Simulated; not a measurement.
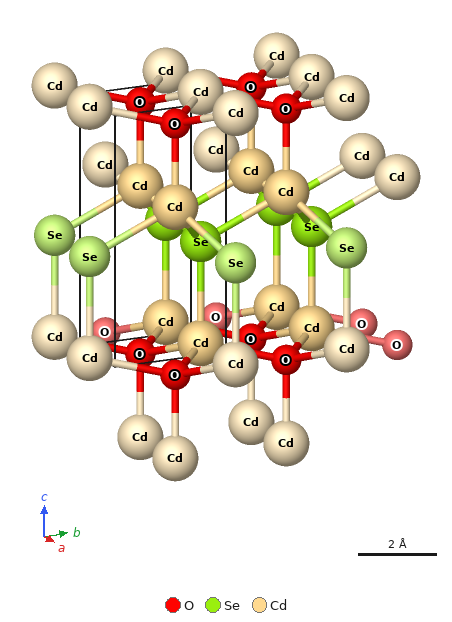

*The structure (ball-and-stick view of the cell of the calculation, repeated 2 × 2 × 1, seen slightly off an axis; neighbours outside the cell are drawn fainter). An atom can appear more than once, as a periodic image.*

Near neighbours in the periodic cell (some may lie outside the picture): O has 4 Cd at 2.17 to 2.33 Å; Se has 4 Cd at 2.58 to 2.65 Å; Cd has 1 O at 2.17 Å and 3 Se at 2.58 Å; Cd has 3 O at 2.33 Å and 1 Se at 2.65 Å.

**Run report: Cd₂SeO, single-point calculation**

The run: single-point calculation of Cd₂SeO (4 atoms in the cell). Method and program: DFT, PBEsol, plane waves, PAW.

The structure was built on a prototype by a generator; it need not be a known phase. The run did not end well. The geometry comes from this level: r2SCAN. It belongs to a series of runs on one base structure; here: drawn settings.

## Input
```yaml
crystal:
  lattice:
    - [3.9326261026, 0.0, 0.0]
    - [-1.9663130513, 3.4057541084, 0.0]
    - [0.0, 0.0, 6.5492775012]
  atoms:
    - { symbol: O, position: [0.6666666667, 0.3333333333, 0.0053175435] }
    - { symbol: Se, position: [0.3333333333, 0.6666666667, 0.4876715637] }
    - { symbol: Cd, position: [0.6666666667, 0.3333333333, 0.6732963328] }
    - { symbol: Cd, position: [0.3333333333, 0.6666666667, 0.0837145601] }
kpoints:
  mp_grid: { grid: [6, 6, 4] }
hamiltonian:
  xc: pbesol
scf:
  occupations: { method: fermi_dirac, width: 0.02 }
output:
  optics:
    e_range: [2, 10]
    de: 0.05
    sigma: 0.15
    scissors: 0
    scheme: gaussian
    drude_damping: 0.05
    bands: auto
```

Machine: 4 threads of Arm Neoverse V2, 24 GiB of memory available, shared host.

Command:
```bash
dft run input.yaml --threads 4 --pin off --max-ram 3686MiB --backend cpu --events-out ev --progress --plain --runs-dir out
```

## What the program printed
```
Engine: dft, aarch64-unknown-linux-gnu
Pseudopotentials: kind: paw
Pseudopotential: O, paw, valence charge 6, recommended cutoff 420 eV (normal), O.paw
Pseudopotential: Se, paw, valence charge 16, recommended cutoff 420 eV (normal), Se.paw
Pseudopotential: Cd, paw, valence charge 20, recommended cutoff 420 eV (normal), Cd.paw
Functional definition: PBEsol
  exchange = pbesol_x
  correlation = pbesol_c
Crystal: 4 atoms, lattice volume = 87.718 Å³
Basis set: ecut = 420 eV, 1761 PW (Γ)
Bands: 38, of which v1, the nominal top of the filled ones, is band 31 counted from 1 (30 counted from 0)
Symmetry: 6 space group operations
Space group: P3m1 (ITA 156), of the structure as read, at distance tolerance 4.4e-5 Å
k-points: 24 of 144 (time reversal used)
Non-local potential: O, projectors of the file, l = 0: 2, l = 1: 2, l = 2: 1
Non-local potential: Se, projectors of the file, l = 0: 2, l = 1: 2, l = 2: 3, l = 3: 1
Non-local potential: Cd, projectors of the file, l = 0: 3, l = 1: 2, l = 2: 2, l = 3: 1
PAW form: soft (Blöchl's): semilocal exchange-correlation on the pseudo side does not see the compensation charge
PAW frozen core: O, regenerated for the run's functional, and the local potential with it (the file was generated under x = pbe(κ = 0.804, μ = 0.2195149727645171), c = pbe(β = 0.06672455060314922))
PAW frozen core: Se, regenerated for the run's functional, and the local potential with it (the file was generated under x = pbe(κ = 0.804, μ = 0.2195149727645171), c = pbe(β = 0.06672455060314922))
PAW frozen core: Cd, regenerated for the run's functional, and the local potential with it (the file was generated under x = pbe(κ = 0.804, μ = 0.2195149727645171), c = pbe(β = 0.06672455060314922))
PAW one-centre angular grid: O, 110 points (default); XC on 64 Gauss nodes
PAW one-centre angular grid: Se, 590 points (default); XC on 64 Gauss nodes
PAW one-centre angular grid: Cd, 590 points (default); XC on 64 Gauss nodes
Initial density: superposition of atomic densities (neutral atoms: chi_scale 0, normalization atom), corrected by the library's trained network
Initial wavefunctions: pseudopotential atomic-orbital guess
Functional: x = pbesol(κ = 0.804, μ = 0.12345679012345678), c = pbesol(β = 0.046)
SCF iter   1: F=—  HF=-22353.247014 eV  |F-HF|=—  |Δ(HF+E_count)|=         —  Δρ=1.11e-2  dr2=1.12e-1  ethr=1.77e-3  ⟨swp⟩=6.2  Hψ=3493  notcnv=0
preconditioner: auto → LDOS  [insulator: Δε(μ)=0.100 eV  Ē_g=12.396 eV  σ=0.020 eV  W_gap=0.67  n_scr=22 (ndim 8)  ℏωp=23.8 eV  f_vac=0.157  D(μ)=0.57/eV (n_scr^D=2)  ε∞_Penn≈4.7  β→1.0]
SCF iter   2: F=—  HF=-22353.339676 eV  |F-HF|=—  |Δ(HF+E_count)|=   9.27e-2  Δρ=2.63e-2  dr2=6.42e-1  ethr=1.81e-4  ⟨swp⟩=3.0  Hψ=1777  notcnv=0  defer=44  recentre
SCF iter   3: F=—  HF=-22353.225799 eV  |F-HF|=—  |Δ(HF+E_count)|=   1.14e-1  Δρ=2.35e-3  dr2=5.65e-3  ethr=1.81e-4  ⟨swp⟩=3.0  Hψ=1621  notcnv=0  defer=42
SCF iter   4: F=—  HF=-22353.224810 eV  |F-HF|=—  |Δ(HF+E_count)|=   9.89e-4  Δρ=2.65e-4  dr2=5.32e-5  ethr=9.12e-6  ⟨swp⟩=2.0  Hψ=1501  notcnv=0  defer=42
SCF iter   5: F=—  HF=-22353.224807 eV  |F-HF|=—  |Δ(HF+E_count)|=   3.25e-6  Δρ=1.12e-4  dr2=1.89e-5  ethr=8.58e-8  ⟨swp⟩=2.0  Hψ=1424  notcnv=0  defer=42
SCF iter   6: F=—  HF=-22353.224746 eV  |F-HF|=—  |Δ(HF+E_count)|=   6.01e-5  Δρ=4.01e-5  dr2=3.76e-6  ethr=3.04e-8  ⟨swp⟩=2.0  Hψ=1424  notcnv=0  defer=42
SCF iter   7: F=—  HF=-22353.224783 eV  |F-HF|=—  |Δ(HF+E_count)|=   3.66e-5  Δρ=2.31e-5  dr2=6.02e-7  ethr=6.07e-9  ⟨swp⟩=2.0  Hψ=1424  notcnv=0  defer=42
SCF iter   8: F=—  HF=-22353.224783 eV  |F-HF|=—  |Δ(HF+E_count)|=   2.72e-7  Δρ=5.43e-6  dr2=2.70e-8  ethr=9.71e-10  ⟨swp⟩=2.0  Hψ=1568  notcnv=0  defer=42
SCF iter   9: F=—  HF=-22353.224783 eV  |F-HF|=—  |Δ(HF+E_count)|=   1.68e-8  Δρ=1.70e-6  dr2=4.23e-9  ethr=4.36e-11  ⟨swp⟩=2.0  Hψ=1424  notcnv=0  defer=42
SCF iter  10: F=—  HF=-22353.224783 eV  |F-HF|=—  |Δ(HF+E_count)|=   1.25e-9  Δρ=5.54e-7  dr2=3.34e-10  ethr=6.82e-12  ⟨swp⟩=2.1  Hψ=1437  notcnv=0  defer=42
SCF iter  11: F=—  HF=-22353.224783 eV  |F-HF|=—  |Δ(HF+E_count)|=  7.28e-12  Δρ=1.30e-7  dr2=1.71e-11  ethr=1.00e-12  ⟨swp⟩=2.0  Hψ=1244  notcnv=0  defer=42
SCF iter  12: F=-22353.224783 eV  HF=-22353.224783 eV  |F-HF|=3.64e-12  |Δ(HF+E_count)|=  7.28e-12  Δρ=3.70e-8  dr2=1.13e-12  ethr=1.00e-12  ⟨swp⟩=7.3  Hψ=2719  notcnv=0
SCF 1 converged in 12 iterations: F = -22353.224783 eV  dr2 = 1.13e-12
  greatest PAW one-centre occupation: 1.000 electrons in one spin orbital (limit 2), on the Cd atom at site 2 (counted from 0), in its partial waves of l = 0
```

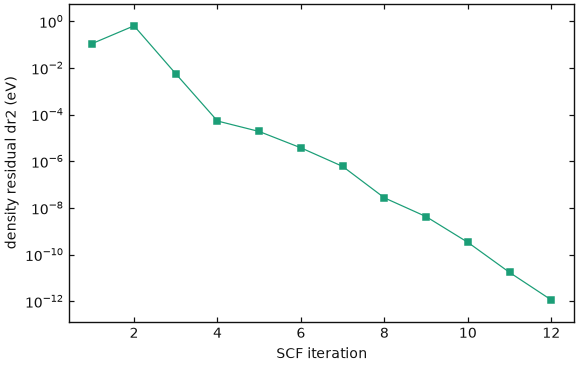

*Convergence of the self-consistent field: density residual dr2 against the SCF iteration.*

The residual comes down, with one marked jump up, by a factor of about 6, at step 2. The field converged; the run failed or was cut off later.

```
NSCF: frozen V_eff on 24 k-points
Optics k sum: 0 of 24 k-points
Optics k sum: 2 of 24 k-points
Optics k sum: 3 of 24 k-points
Optics k sum: 4 of 24 k-points
Optics k sum: 5 of 24 k-points
Optics k sum: 6 of 24 k-points
Optics k sum: 8 of 24 k-points
Optics k sum: 9 of 24 k-points
Optics k sum: 10 of 24 k-points
Optics k sum: 11 of 24 k-points
Optics k sum: 12 of 24 k-points
Optics k sum: 14 of 24 k-points
Optics k sum: 15 of 24 k-points
Optics k sum: 16 of 24 k-points
Optics k sum: 17 of 24 k-points
Optics k sum: 18 of 24 k-points
Optics k sum: 20 of 24 k-points
Optics k sum: 21 of 24 k-points
Optics k sum: 22 of 24 k-points
Optics k sum: 23 of 24 k-points
Optics k sum: 24 of 24 k-points
Optics k sum: 0 of 24 k-points
WARN: the run was ended behind the SCF: a stop after 1 completed k-points of the optical sum inside the mesh's cells. The result of record stands; what else was asked for is given out only as far as it was finished by then, or is formed of that. The run will not end as completed
SCF converged after 12 iterations
Free energy (F): -22353.224783 eV
Harris-Foulkes:  -22353.224783 eV  (|F-HF|=3.64e-12)
Internal energy: -22353.223243 eV  (E = F + TS)
E sigma→0 (E₀):  -22353.224013 eV
Entropy (-TS):   -0.001540 eV (-0.385 meV/atom)
Fermi energy:    8.714504 eV
--- Per-component energies (eV) ---
  E_band       = -1340.183690
  E_kinetic    = 1300.187162
  E_local      = -9997.971063  (includes V_loc(G=0)·N_el)
  E_nonlocal   = -469.756474
  E_hartree    = 4678.476710
  E_xc         = -525.445596
  E_vxc        = -631.430606  (∫ρ·V_xc dr)
  E_paw        = -10048.445143  (= ΣΔE_a)
  E_vpaw       = -898.167958  (= ΣTr[D̂ρ^β])
  E_aug_tail   = 0.001804  (compensation charges beyond the density's cutoff)
  E_ewald      = -7291.998301
  E_core_change = 1.727658  (= ΣΔE_core)
  E_smearing   = -0.001540  (= −TS)
  E_closure    = -0.000000  (closes the sum)
  Σ components = -22353.224783   (vs F -22353.224783, Δ=0.00e0)
--- Band table (eV; the first three rows and the last of 24) ---
  k-point 0: bands = ["-93.0360", "-92.9578", "-54.2113", "-54.1124", "-54.1124", "-54.0935", "-54.0935", "-54.0059", "-38.3018", "-38.2834", "-38.2834", "-38.2290", "-38.2290", "-8.7623", "-4.3014", "0.4619", "0.4619", "0.4823", "0.6222", "0.6222", "0.8934", "0.8934", "1.0714", "1.0714", "1.1426", "3.5484", "6.7623", "6.7623", "7.3293", "7.6227", "8.7096", "8.7096", "11.8853", "14.9102", "15.9191", "15.9191", "16.6176", "17.6094"]
  k-point 1: bands = ["-93.0360", "-92.9578", "-54.2113", "-54.1124", "-54.1124", "-54.0935", "-54.0935", "-54.0059", "-38.3018", "-38.2834", "-38.2834", "-38.2290", "-38.2290", "-8.7602", "-4.2949", "0.4667", "0.4667", "0.5000", "0.6052", "0.6052", "0.9122", "0.9122", "0.9122", "1.0638", "1.0638", "4.0503", "6.3336", "6.7865", "6.7865", "8.6840", "8.6840", "8.7333", "11.6409", "14.0264", "15.8983", "15.8983", "16.6367", "17.2966"]
  k-point 2: bands = ["-93.0360", "-92.9578", "-54.2113", "-54.1124", "-54.1124", "-54.0935", "-54.0935", "-54.0059", "-38.3018", "-38.2833", "-38.2833", "-38.2290", "-38.2290", "-8.7582", "-4.2883", "0.4731", "0.4731", "0.5679", "0.5872", "0.5872", "0.6697", "0.9329", "0.9329", "1.0538", "1.0538", "4.8081", "5.5013", "6.8115", "6.8115", "8.6577", "8.6577", "9.6754", "11.0314", "13.4494", "15.8841", "15.8841", "16.5588", "17.0550"]
  k-point 23: bands = ["-93.0360", "-92.9578", "-54.2112", "-54.1132", "-54.1131", "-54.0943", "-54.0942", "-54.0058", "-38.3016", "-38.2834", "-38.2834", "-38.2289", "-38.2288", "-8.6375", "-3.7943", "0.5299", "0.5587", "0.6687", "0.8053", "0.8947", "0.9134", "0.9847", "0.9947", "1.3797", "1.4734", "4.1241", "4.3808", "5.2606", "6.0778", "6.4260", "7.2080", "11.9460", "12.5563", "13.0267", "13.0647", "15.5190", "16.1830", "17.8441"]
Error: SIGTERM received: cancelled by the caller after 1 completed k-points of the optical sum inside the mesh's cells, in an analysis behind the self-consistent cycle: that cycle's result was reported, and what else the deck asks for behind it is given out only as far as it was finished by then, or is formed of that: a resume of the run directory makes the rest
```

## Outcome

- outcome: stopped at the time limit
- space group (tolerance 0.01 Å): P3m1 (156)
- electrons treated: 62
- free energy: −22353.2248 eV
- Fermi energy: 8.715 eV
- wall time: 2 min (CPU time 4.2 min)
- peak memory: 1.1 GiB

## What went wrong

Settings chosen away from the usual ones: drawn settings. The run was cut off by its time limit, so the output is incomplete. Warnings of the run: an analysis step after the SCF failed.
